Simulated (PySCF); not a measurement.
```csv
atom,x (Å),y (Å),z (Å)
C,-0.9770,1.3210,-1.3130
C,-0.1629,0.4950,-0.6734
O,1.0035,0.0936,-1.1263
Si,2.0599,-0.9801,-0.4247
O,2.5257,-0.5558,1.0604
O,-0.4328,-0.0558,0.5899
C,-1.7000,-0.0584,1.0456
F,-1.7920,-0.9933,2.0040
F,-2.0248,1.1142,1.6433
H,-0.6912,1.6893,-2.2782
H,-1.8964,1.6776,-0.8932
H,3.2120,-0.7585,-1.2692
H,1.4292,-2.2964,-0.4369
H,1.9071,-0.4235,1.7762
H,-2.4647,-0.2609,0.2736
```

Geometry: GFN2-xTB.

Method: PBE0/pcSseg-1, SCF density, gas phase, non-relativistic (PySCF 2.14.0).

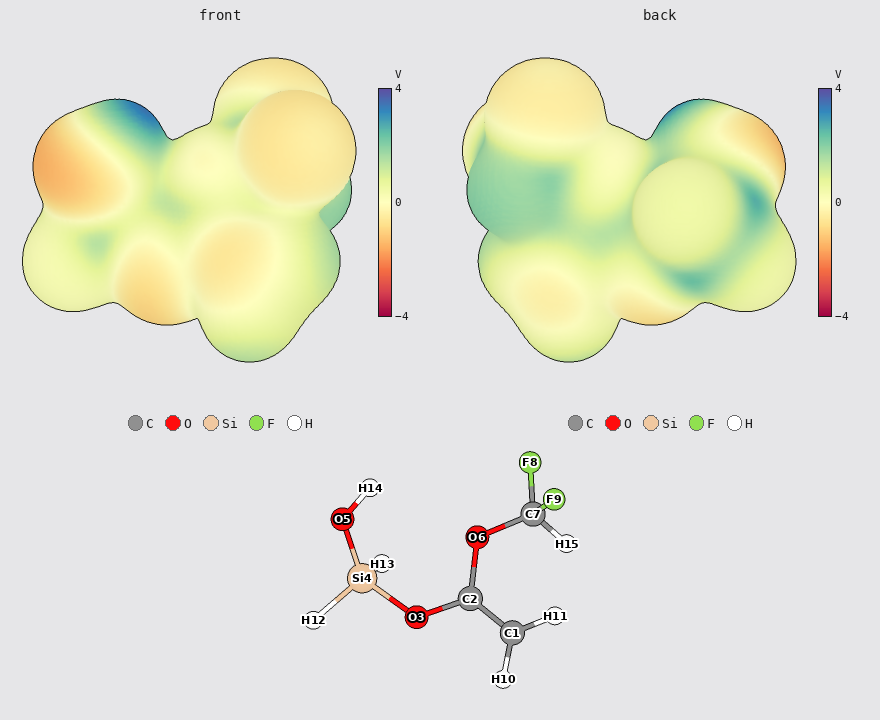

C$_{3}$H$_{6}$F$_{2}$O$_{3}$Si. The molecular electrostatic potential painted on the density surface at 0.004 e/bohr³, seen from the front and from behind; red is negative and blue positive. The bare structure is drawn below in the same view.

Which sites attract a positive test charge, and which a negative one?

A positive charge is drawn to the negative regions and a negative charge to the positive ones. The most negative region (about −1.5 V) lies over O5, the most positive (about +3.1 V) over H14. O5 is a likely acceptor of a hydrogen bond.

What dipole moment does the calculation give?

Its dipole moment is 1.57 D.

Cost: the PBE0/pcSseg-1 NMR shielding run behind this (15 atoms in its input) took 70 s on one thread of Arm Neoverse N1, with a peak memory of 0.89 GiB. The host was shared with other jobs.
